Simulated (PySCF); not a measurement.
## Geometry relaxation, with input and output: CH4OSi

System: CH4OSi, SMILES O[C][SiH3].
Method: PBE0-D3(BJ)/def2-SVP geometry optimisation, gas phase (PySCF 2.14.0).

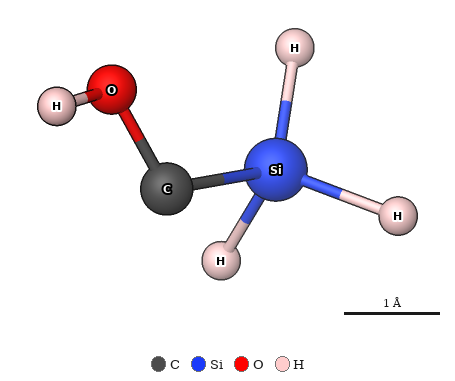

Fig. 1: The starting structure (ball-and-stick view, seen at a tilt).

The input:
```
{"job": {"xc": "PBE0", "basis": "def2-SVP", "d3": "d3bj", "grid": 2, "kind": "geom", "shake": 0.01}, "charge": 0, "multiplicity": 1}
C      0.860810     0.103435    -0.541754
Si    -0.953338     0.010942     0.021630
O      1.739733    -0.135282     0.337227
H     -1.483545    -0.961691    -0.908187
H     -1.469513     1.343477    -0.294295
H     -1.337199    -0.339229     1.387765
H      2.673671    -0.055655    -0.025233
```

The first line tells a small driver script what to run in PySCF; the rest is the geometry in Å.

Machine: 1 CPU thread, shared host.

Launched with:
```bash
OMP_NUM_THREADS=1 python <driver script> task.json out
```

What the program printed:
```
step   0  E = -404.66512075  max force = 0.041548
step   1  E = -404.66882691  max force = 0.019159
step   2  E = -404.66929583  max force = 0.002428
step   3  E = -404.66932172  max force = 0.001302
step   4  E = -404.66934414  max force = 0.001839
step   5  E = -404.66935227  max force = 0.000400
optimisation converged
```

Trajectory as extended XYZ (Å, eV, eV/Å), 6 frames, from step=0 to step=5:
```
7
Properties=species:S:1:pos:R:3:forces:R:3 step=0 energy=-11011.49881
C     0.8608    0.1034   -0.5417   -0.7376   0.4275  -1.2801
Si   -0.9533    0.0109    0.0216    0.7135   0.2306  -0.0062
O     1.7397   -0.1353    0.3372    2.1365  -0.2626   1.0437
H    -1.4835   -0.9617   -0.9082   -0.4906  -0.6379  -0.5887
H    -1.4695    1.3435   -0.2943   -0.2580   0.5371  -0.1542
H    -1.3372   -0.3392    1.3878   -0.1940  -0.2097   0.7575
H     2.6737   -0.0557   -0.0252   -1.1698  -0.0849   0.2281
7
Properties=species:S:1:pos:R:3:forces:R:3 step=1 energy=-11011.59966
C     0.9445    0.1217   -0.5626    0.0171  -0.0321   0.1205
Si   -0.9221    0.0361   -0.0850    0.0261   0.0469   0.0356
O     1.6863   -0.1624    0.4713   -0.9852  -0.0590   0.2847
H    -1.5344   -0.9571   -1.0107   -0.0277  -0.0704  -0.0810
H    -1.4885    1.3829   -0.3954    0.0059   0.0337  -0.0143
H    -1.2629   -0.3330    1.3297    0.0051   0.0051   0.0077
H     2.6081   -0.1223    0.2301    0.9587   0.0758  -0.3532
7
Properties=species:S:1:pos:R:3:forces:R:3 step=2 energy=-11011.61242
C     0.9403    0.1148   -0.5442   -0.0367  -0.0085   0.0792
Si   -0.9288    0.0349   -0.0807    0.0271  -0.0143   0.0066
O     1.6924   -0.1692    0.4810    0.1127   0.0460  -0.1249
H    -1.5349   -0.9593   -1.0186    0.0092   0.0011  -0.0081
H    -1.4828    1.3870   -0.3986    0.0165  -0.0001  -0.0054
H    -1.2826   -0.3313    1.3319   -0.0193   0.0026   0.0021
H     2.6273   -0.1111    0.2066   -0.1096  -0.0267   0.0504
7
Properties=species:S:1:pos:R:3:forces:R:3 step=3 energy=-11011.61312
C     0.9378    0.1183   -0.5399   -0.0205  -0.0270   0.0416
Si   -0.9296    0.0339   -0.0774    0.0236   0.0131   0.0103
O     1.6963   -0.1624    0.4805    0.0382  -0.0127  -0.0669
H    -1.5295   -0.9600   -1.0199    0.0125   0.0022  -0.0011
H    -1.4800    1.3863   -0.3993    0.0034   0.0017  -0.0038
H    -1.2925   -0.3316    1.3334   -0.0162   0.0005  -0.0020
H     2.6286   -0.1186    0.2001   -0.0411   0.0222   0.0220
7
Properties=species:S:1:pos:R:3:forces:R:3 step=4 energy=-11011.61373
C     0.9326    0.1128   -0.5337    0.0038   0.0087  -0.0130
Si   -0.9311    0.0321   -0.0702    0.0109  -0.0113  -0.0042
O     1.7041   -0.1682    0.4748   -0.0946  -0.0060   0.0712
H    -1.5229   -0.9586   -1.0213   -0.0022   0.0012   0.0056
H    -1.4687    1.3874   -0.4004   -0.0026   0.0040   0.0019
H    -1.3146   -0.3306    1.3364   -0.0072   0.0011  -0.0060
H     2.6315   -0.1090    0.1918    0.0919   0.0023  -0.0554
7
Properties=species:S:1:pos:R:3:forces:R:3 step=5 energy=-11011.61396
C     0.9328    0.1131   -0.5312   -0.0093   0.0025  -0.0100
Si   -0.9311    0.0320   -0.0694    0.0059   0.0003  -0.0019
O     1.7055   -0.1671    0.4766   -0.0103  -0.0055   0.0180
H    -1.5215   -0.9586   -1.0212   -0.0009  -0.0008   0.0021
H    -1.4684    1.3875   -0.4006   -0.0015   0.0014   0.0013
H    -1.3193   -0.3305    1.3358   -0.0045   0.0002  -0.0017
H     2.6329   -0.1106    0.1873    0.0206   0.0020  -0.0078
```

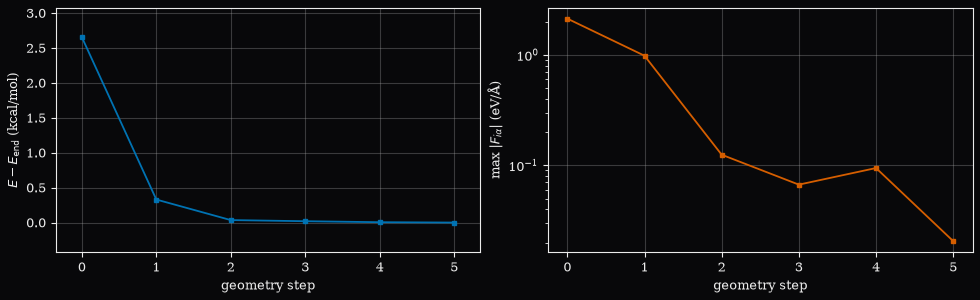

Fig. 2: Progress of the relaxation, step by step (steps are counted from 0).

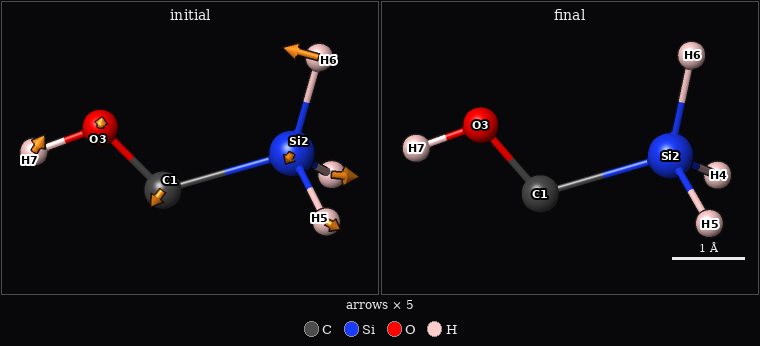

Fig. 3: Before (left) and after (right) the relaxation, at one scale (ball-and-stick view, seen at a tilt). The orange arrows give the displacements, magnified 5 times. The atom that moves furthest after the best rigid fit is H6 (0.11 Å). Largest moves by element: H 0.11 Å, C 0.06 Å, Si 0.04 Å, O 0.04 Å. Among the contacts that change: Si2–H4 1.446 → 1.495 Å, C1–O3 1.266 → 1.300 Å, O3–H7 1.005 → 0.973 Å, Si2–H5 1.464 → 1.495 Å. Among the angles that change: Si2–C1–O3 116.6° → 112.4°, C1–Si2–H4 101.1° → 104.9°, C1–Si2–H6 122.6° → 119.0°. The energy falls by 2.66 kcal/mol in 5 geometry steps. The largest force component goes from 2.1 to 0.021 eV/Å. (Atoms are counted from 1 in the order of the input.)

Key numbers:

- outcome: converged
- total energy: −404.669352 hartree
- dipole moment: 1.94 D
- point group: Cs
- wall time: 8.3 s
- peak memory: 0.35 GiB

Hardware: one thread of Intel Xeon 6975P-C. The machine was shared with other jobs.
